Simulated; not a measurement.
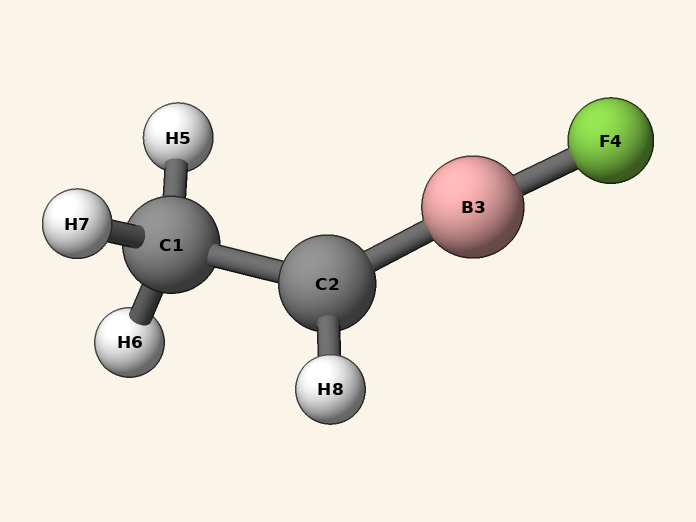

The questions are on Mulliken charges. Computed geometry: PBE-D4/def2-SVP optimisation. No frequency run is at hand to confirm it as a minimum. Properties computed with RKS PBE-D4/def2-SVP.

Which atom carries the highest charge (most positive or least negative)?

H8 (0.06 e).

And the lowest?

C2 (−0.16 e).

List the Mulliken charges.

| atom | value (e) |
| --- | --- |
| C1 | −0.01 |
| C2 | −0.16 |
| B3 | 0.00 |
| F4 | 0.01 |
| H5 | 0.03 |
| H6 | 0.04 |
| H7 | 0.04 |
| H8 | 0.06 |

Mulliken values depend strongly on the basis set and can even reverse the polarity of a bond.

Cost: the run behind this (8 atoms in its input) took 41 s of wall time on 2 threads of Arm Neoverse V2. The host was shared, so the time is rough. The program was a development build.
